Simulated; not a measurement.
## MgI2: single-point calculation

MgI2 (Fm-3m, 3 atoms in the cell), computed with DFT, HSE06, plane waves, PAW, no spin polarisation (unnamed code).

The structure was built on a prototype by a generator. The geometry comes from this level: r2SCAN.

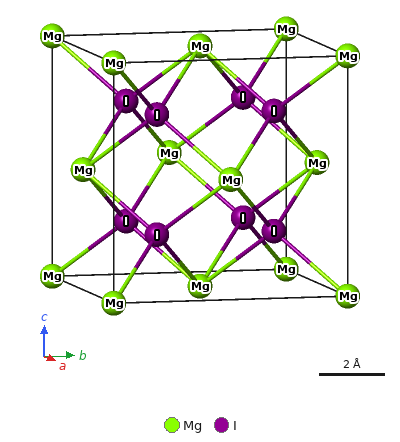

Figure 1. The input geometry (ball-and-stick view of the cell 4 times as large as that of the calculation, set on its symmetry axes, seen slightly off an axis).

The input
```yaml
crystal:
  lattice:
    - [0.0, 3.7557205885, 3.7557205885]
    - [3.7557205885, 0.0, 3.7557205885]
    - [3.7557205885, 3.7557205885, 0.0]
  atoms:
    - { symbol: Mg, position: [0.0, 0.0, 0.0] }
    - { symbol: I, position: [0.25, 0.25, 0.25] }
    - { symbol: I, position: [0.75, 0.75, 0.75] }
kpoints:
  mp_grid: { grid: [4, 4, 4] }
  band_path:
    path:
      - [0.0, 0.0, 0.0]
      - [0.5, 0.0, 0.5]
      - [0.625, 0.25, 0.625]
      - [0.375, 0.375, 0.75]
      - [0.5, 0.5, 0.5]
      - [0.5, 0.25, 0.75]
      - [0.0, 0.5, 0.5]
    npoints: 1
hamiltonian:
  xc: hse06
scf:
  occupations: { method: fixed }
  n_extra_bands: 4
output:
  forces: true
  stress: true
  eigenvalues: true
```

Launch command:
```bash
dft run input.yaml --threads 4 --pin off --max-ram 5529MiB --backend cpu --events-out ev --progress --plain --runs-dir out
```

Output
```
Warning: output.stress: scf.convergence.dr2_threshold = 1e-7 eV (the SCF's general default) is looser than the 3e-10 eV advised for a printed stress (1e-10 eV for each atom of the cell: 3). What an SCF threshold leaves in a stress goes as its square root, and in the free energy as the threshold itself, and one threshold admits the most on a small cell: of the crystals measured, under no hybrid functional and no lock of the moments, on runs that ended without the residual-converged pass, on stresses that held no estimate of that error, the worst erred by over 100 MPa in a component at 1e-7 eV an atom and by under 5 at 1e-10. Set scf.convergence.dr2_threshold to 3e-10 eV or tighter. The threshold is an SCF's pass mark: one that does not reach it within its budget of iterations ends unconverged, or closes short of it on a stop that the run arms, and scf.convergence.dr2_threshold's page says what that costs each kind of run
Warning: output.stress: scf.exx.energy_threshold = 1e-6 eV is looser than the 3e-8 eV advised for a stress under a hybrid functional (1e-8 eV for each atom of the cell: 3). Every SCF of the exchange loop can meet its threshold on dr2 while the loop round them stops early: no threshold on dr2 bounds what that leaves in the stress. Set scf.exx.energy_threshold to 3e-8 eV or tighter. The threshold is the loop's pass mark: a loop that does not reach it within its budget of cycles ends unconverged, and scf.exx.energy_threshold's page has the law
scf.n_extra_bands = 4 over 22 filled bands (N_el = 44.0): the run solves 26 bands
Engine: dft, aarch64-unknown-linux-gnu
Pseudopotentials: kind: paw
Pseudopotential: Mg, paw, valence charge 10, recommended cutoff 420 eV (normal), Mg.paw
Pseudopotential: I, paw, valence charge 17, recommended cutoff 420 eV (normal), I.paw
Functional definition: HSE06
  parameter a = 0.25
  parameter omega = 0.11/bohr
  exchange = pbe_x - a*pbe_x_sr(omega) + a*exact_x_sr(omega)
  correlation = pbe_c
davidson cushion auto → on  (no smearing: the cushion is to keep the highest requested band from converging to the state above it; pin scf.eigensolver.cushion to override)
Crystal: 3 atoms, lattice volume = 105.952 Å³
Basis set: ecut = 420 eV, 2085 PW (Γ), exchange–correlation on 72×72×72 points (8 copies of the dense FFT grid, shifted against one another)
Bands: 26, of which v1, the nominal top of the filled ones, is band 22 counted from 1 (21 counted from 0)
Symmetry: 48 space group operations
Space group: Fm-3m (ITA 225), of the structure as read, at distance tolerance 4.7e-5 Å
k-points: 8 of 64
Non-local potential: Mg, projectors of the file, l = 0: 3, l = 1: 2, l = 2: 1
Non-local potential: I, projectors of the file, l = 0: 2, l = 1: 2, l = 2: 2, l = 3: 2
PAW form: soft (Blöchl's): semilocal exchange-correlation on the pseudo side does not see the compensation charge
PAW frozen core: Mg, regenerated for the run's functional, and the local potential with it (the file was generated under x = pbe(κ = 0.804, μ = 0.2195149727645171), c = pbe(β = 0.06672455060314922))
PAW frozen core: I, regenerated for the run's functional, and the local potential with it (the file was generated under x = pbe(κ = 0.804, μ = 0.2195149727645171), c = pbe(β = 0.06672455060314922))
PAW one-centre angular grid: Mg, 110 points (default); XC on 96 Gauss nodes
PAW one-centre angular grid: I, 590 points (default); XC on 96 Gauss nodes
Initial density: superposition of atomic densities (neutral atoms: chi_scale 0, normalization atom), corrected by the library's trained network
Initial wavefunctions: pseudopotential atomic-orbital guess
Functional: x = pbe(κ = 0.804, μ = 0.2195149727645171), c = pbe(β = 0.06672455060314922), warm-up for x = pbe(κ = 0.804, μ = 0.2195149727645171) + 0.25 (exact − pbe) at short range (hse, ω = 0.20786987370883472 Å⁻¹), c = pbe(β = 0.06672455060314922); HSE06 as pw.x's `hse` composes it (authors' and Libxc's form: `xc: wpbeh`)
SCF iter   1: F=—  HF=-16951.487921 eV  |F-HF|=—  |Δ(HF+E_count)|=         —  Δρ=9.35e-4  dr2=7.21e-4  ethr=1.77e-3  ⟨swp⟩=9.4  Hψ=923  notcnv=0
preconditioner: auto → none  [insulator: Δε(μ)=0.614 eV  Ē_g=8.938 eV  n_scr=14 (ndim 8)  ℏωp=14.4 eV  f_vac=0.103]
SCF iter   2: F=—  HF=-16951.488789 eV  |F-HF|=—  |Δ(HF+E_count)|=   8.68e-4  Δρ=4.13e-4  dr2=1.16e-4  ethr=1.64e-6  ⟨swp⟩=6.0  Hψ=764  notcnv=0  defer=3
iter 3 solved again at ethr=5.83e-9 eV; its pass at ethr=2.63e-7 eV (dr2=2.56e-6 eV) is discarded
SCF iter   3: F=-16951.488973 eV  HF=-16951.488965 eV  |F-HF|=7.70e-6  |Δ(HF+E_count)|=   1.76e-4  Δρ=6.19e-5  dr2=2.47e-6  ethr=5.83e-9  ⟨swp⟩=4.1  Hψ=1195  notcnv=0
SCF 1 stopped early in 3 iterations: F = -16951.488973 eV  dr2 = 2.47e-6
  greatest PAW one-centre occupation: 1.000 electrons in one spin orbital (limit 2), on the Mg atom at site 0 (counted from 0), in its partial waves of l = 0
Initial density: handed on by an earlier stage of this run
Initial wavefunctions: those handed on with the density
Functional: x = pbe(κ = 0.804, μ = 0.2195149727645171) + 0.25 (exact − pbe) at short range (hse, ω = 0.20786987370883472 Å⁻¹), c = pbe(β = 0.06672455060314922); HSE06 as pw.x's `hse` composes it (authors' and Libxc's form: `xc: wpbeh`)
Exchange kernel: α = 0.2500, screened, ω = 0.2079 Å⁻¹, Wigner–Seitz truncation, v(0) = 1045.4545 eV·Å³, q-mesh 4×4×4, nearest image of the exchange supercell L = 21.25 Å, pair-density grid 20×20×20, without the augmentation charges, whose exchange is taken in its separable form by FFT convolution over the k-point mesh (sized by the pseudopotential files, 30×30×30 at the most), smooth part of the exact exchange by density-matrix convolution
Frozen-core exchange: fock
SCF iter   1: F=—  HF=-16961.291399 eV  |F-HF|=—  |Δ(HF+E_count)|=         —  Δρ=2.85e-3  dr2=1.48e-2  ethr=5.60e-8  ⟨swp⟩=8.6  Hψ=1139  notcnv=0
preconditioner: auto → none  [insulator: Δε(μ)=1.459 eV  Ē_g=10.257 eV  n_scr=14 (ndim 8)  ℏωp=14.4 eV  f_vac=0.103]
SCF iter   2: F=—  HF=-16961.285898 eV  |F-HF|=—  |Δ(HF+E_count)|=   5.50e-3  Δρ=1.07e-3  dr2=1.90e-3  ethr=5.60e-8  ⟨swp⟩=5.0  Hψ=841  notcnv=0
SCF iter   3: F=—  HF=-16961.292042 eV  |F-HF|=—  |Δ(HF+E_count)|=   6.14e-3  Δρ=5.56e-4  dr2=5.08e-4  ethr=5.60e-8  ⟨swp⟩=4.5  Hψ=879  notcnv=0
SCF iter   4: F=—  HF=-16961.291910 eV  |F-HF|=—  |Δ(HF+E_count)|=   1.32e-4  Δρ=1.43e-4  dr2=1.98e-5  ethr=5.60e-8  ⟨swp⟩=4.4  Hψ=638  notcnv=0
SCF iter   5: F=-16961.291982 eV  HF=-16961.291978 eV  |F-HF|=3.17e-6  |Δ(HF+E_count)|=   6.88e-5  Δρ=3.84e-5  dr2=2.14e-6  ethr=2.78e-8  ⟨swp⟩=4.1  Hψ=591  notcnv=0
SCF 2 stopped early in 5 iterations: F = -16961.291982 eV  dr2 = 2.14e-6
hybrid outer 1: dexx = +6.885e-3 eV, tail = 4.09e-5 eV
Exchange kernel: α = 0.2500, screened, ω = 0.2079 Å⁻¹, Wigner–Seitz truncation, v(0) = 1045.4545 eV·Å³, q-mesh 4×4×4, nearest image of the exchange supercell L = 21.25 Å, pair-density grid 20×20×20, without the augmentation charges, whose exchange is taken in its separable form by FFT convolution over the k-point mesh (sized by the pseudopotential files, 30×30×30 at the most), smooth part of the exact exchange by density-matrix convolution
Frozen-core exchange: fock
SCF iter   1: F=—  HF=-16961.291873 eV  |F-HF|=—  |Δ(HF+E_count)|=         —  Δρ=2.80e-5  dr2=1.47e-6  ethr=4.65e-7  ⟨swp⟩=2.5  Hψ=474  notcnv=0
preconditioner: auto → none  [insulator: Δε(μ)=1.428 eV  Ē_g=10.218 eV  n_scr=14 (ndim 8)  ℏωp=14.4 eV  f_vac=0.104]
SCF iter   2: F=—  HF=-16961.291872 eV  |F-HF|=—  |Δ(HF+E_count)|=   2.19e-7  Δρ=1.10e-5  dr2=1.44e-7  ethr=2.47e-9  ⟨swp⟩=4.0  Hψ=706  notcnv=0
SCF iter   3: F=—  HF=-16961.291873 eV  |F-HF|=—  |Δ(HF+E_count)|=   2.09e-7  Δρ=3.85e-6  dr2=1.89e-8  ethr=2.51e-10  ⟨swp⟩=3.5  Hψ=551  notcnv=0  defer=1
SCF iter   4: F=-16961.291873 eV  HF=-16961.291873 eV  |F-HF|=2.15e-10  |Δ(HF+E_count)|=   6.54e-9  Δρ=8.64e-7  dr2=6.90e-10  ethr=3.62e-11  ⟨swp⟩=3.0  Hψ=530  notcnv=0
SCF 3 converged in 4 iterations: F = -16961.291873 eV  dr2 = 6.90e-10
  Residual-converged pass: ⟨swp⟩=3.1  Hψ=547  notcnv=0  max |occ|·‖R‖ = 2.4e-6 eV (tolerance 2.4e-6 eV)  dr2=6.99e-10  dr2_onsite=1.42e-10  max |Δocc| = 0.0e0
```

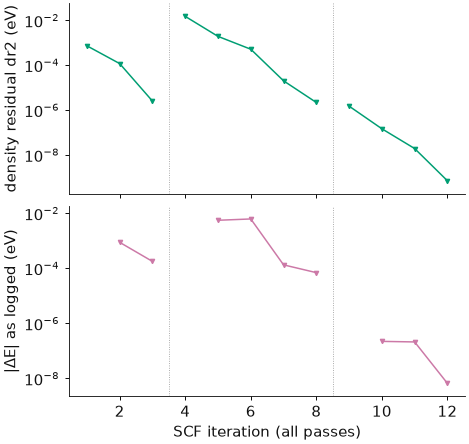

Figure 2. Convergence of the self-consistent field: density residual dr2 and size of the energy change against the SCF iteration. The run starts with a semilocal functional; after that each stretch between dotted lines is one SCF of the hybrid functional between two exact rebuilds of the exchange operator by the outer loop. Early passes are stopped at a loose threshold. The passes take 3, 5 and 4 iterations.

```
hybrid outer 2: dexx = +3.028e-7 eV, tail = 1.80e-8 eV, Δε = 4.32e-3 eV (about 1.71e-4 eV left of the loop's levels)
the search or the solves at the SCF's close seem to have found levels that the self-consistency loop had missed (the run counts 1). By its estimate they hold under 1e-12 electrons; where the run keeps them, the occupations were computed again with them
NSCF: frozen V_eff on 7 k-points
hybrid SCF converged: 2 outer / 9 inner (+3 warm-up), last move |dexx| = 3.03e-7 eV, tail = 1.80e-8 eV
Stability not checked: this state was not tested for a lower state beside it, because the functional holds exact exchange (a hybrid, or Hartree-Fock), whose exchange loop this test does not read (fock_operator; see scf.lower_state_search)
Free energy (F): -16961.291873 eV
Frozen-core exchange: fock
Harris-Foulkes:  -16961.291873 eV  (|F-HF|=2.15e-10)
Internal energy: -16961.291873 eV  (E = F + TS)
E sigma→0 (E₀):  -16961.291873 eV
Fermi energy:    5.239874 eV
--- Per-component energies (eV) ---
  E_band       = -1240.437347
  E_kinetic    = 452.981700
  E_local      = -5661.230038  (includes V_loc(G=0)·N_el)
  E_nonlocal   = -87.861430
  E_hartree    = 2661.493923
  E_xc         = -230.115772
  E_vxc        = -236.222091  (∫ρ·V_xc dr)
  E_exx        = -151.514097  (= α·E_x^exact, valence–valence)
  E_paw        = -9838.291316  (= ΣΔE_a)
  E_vpaw       = -728.066337  (= ΣTr[D̂ρ^β])
  E_aug_tail   = -0.000020  (compensation charges beyond the density's cutoff)
  E_ewald      = -4106.004896
  E_core_change = -0.749923  (= ΣΔE_core)
  E_smearing   = -0.000000  (= −TS)
  E_closure    = -0.000004  (closes the sum)
  Σ components = -16961.291873   (vs F -16961.291873, Δ=0.00e0)
--- Forces (eV/Å), atoms counted from 1 ---
  atom   1  Mg    -0.00000000     0.00000000    -0.00000000
  atom   2  I     -0.00000000    -0.00000000    -0.00000000
  atom   3  I      0.00000000     0.00000000     0.00000000
  max |Σ_I F_I| component: 1.73e-18 eV/Å
--- Stress (GPa, compression-positive) ---
       -0.448602       0.000000       0.000000
        0.000000      -0.448602      -0.000000
       -0.000000       0.000000      -0.448602
  P = ⅓ Tr σ = -0.4486 GPa (-4.486 kbar)
--- Band table (eV; the first three rows and the last of 8) ---
  k-point 0: bands = ["-77.2782", "-42.1736", "-42.1736", "-42.1736", "-41.6602", "-41.6602", "-41.6580", "-41.6580", "-41.6580", "-41.6570", "-41.6570", "-41.6570", "-41.6552", "-41.6552", "-8.8153", "-7.0621", "2.0246", "2.0246", "2.0246", "4.0361", "4.0361", "4.0361", "6.6667", "9.1592", "9.1592", "9.1592"]
  k-point 1: bands = ["-77.2783", "-42.1736", "-42.1736", "-42.1736", "-41.6595", "-41.6595", "-41.6580", "-41.6579", "-41.6579", "-41.6572", "-41.6572", "-41.6572", "-41.6559", "-41.6559", "-8.5709", "-7.3306", "1.8967", "2.1553", "2.1553", "3.0220", "3.5143", "3.5143", "8.0088", "9.8693", "9.8693", "10.0060"]
  k-point 2: bands = ["-77.2783", "-42.1736", "-42.1736", "-42.1735", "-41.6577", "-41.6577", "-41.6577", "-41.6577", "-41.6576", "-41.6576", "-41.6576", "-41.6576", "-41.6575", "-41.6575", "-7.9714", "-7.9540", "1.6574", "2.5294", "2.5294", "2.5448", "2.8006", "2.8006", "8.7831", "11.2737", "11.2737", "12.0745"]
  k-point 7: bands = ["-77.2783", "-42.1736", "-42.1735", "-42.1735", "-41.6592", "-41.6592", "-41.6579", "-41.6578", "-41.6576", "-41.6576", "-41.6574", "-41.6574", "-41.6561", "-41.6561", "-7.9064", "-7.9064", "0.2202", "0.8327", "2.6175", "2.6175", "4.8763", "5.0307", "7.9837", "10.2217", "11.6329", "11.6329"]
```

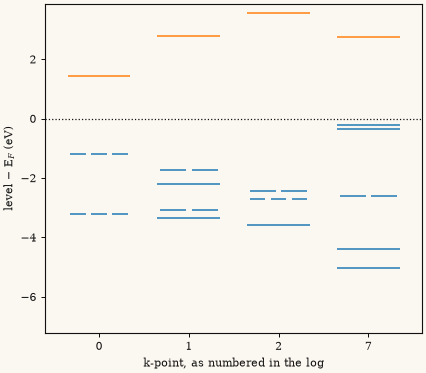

Figure 3. Kohn–Sham levels near the Fermi level (dotted) at the few k-points that the log prints; levels within 0.02 eV of each other stand side by side. Among these points the highest filled and lowest empty levels are 1.64 eV apart; the gap on the full mesh, 1.43 eV, has an edge at a point that isn't printed.

Summary

| quantity | value |
| --- | --- |
| outcome | converged |
| space group (tolerance 0.01 Å) | Fm-3m (225) |
| electrons treated | 44 |
| free energy | −16961.2919 eV |
| Fermi energy | 5.240 eV |
| gap on the k-point mesh | 1.43 eV |
| pressure | −0.45 GPa |
| largest force (length of the vector) | under 0.001 eV/Å |
| hardware | 4 threads of Arm Neoverse V1, 24 GiB of memory available, shared host |
| wall time | 31 s (CPU time 1.9 min) |
| peak memory | 1.3 GiB |

Remarks

The program warns: the exchange loop's threshold is looser than advised for the stress; the SCF threshold is looser than advised for the printed stress.
